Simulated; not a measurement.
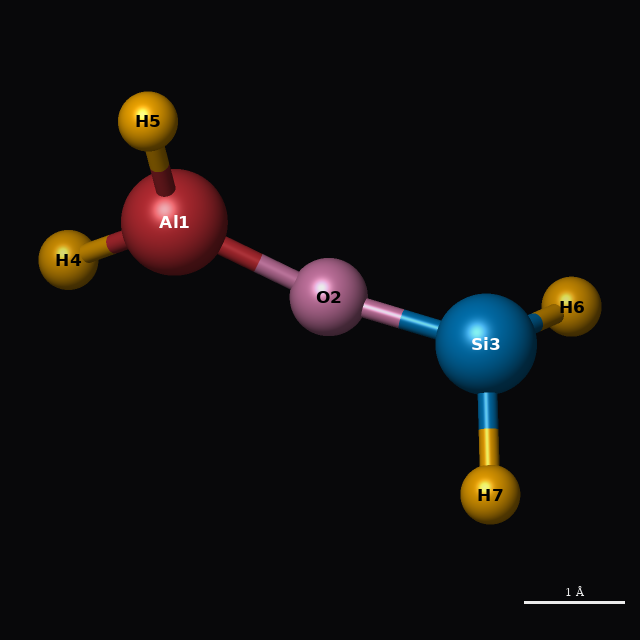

The view is orthographic, and the bar gives the scale. Charge 0, doublet. The geometry was computed by an optimisation with PBE-D4/def2-SVP. No frequency run is at hand to confirm it as a minimum.

Give an XYZ file in the frame of the picture: x to the right, y up, z towards the viewer, origin at the mean of the atomic positions.

```xyz
7
AlH4OSi
Al  -1.50   0.70   0.07
O    0.05  -0.05  -0.03
Si   1.62  -0.52   0.25
H   -2.56   0.32  -1.05
H   -1.76   1.71   1.28
H    2.48  -0.14  -0.94
H    1.66  -2.02   0.44
```

The run behind this (7 atoms in its input) took 14 s of wall time on 2 threads of Arm Neoverse V2. The host was shared, and the program was a development build.
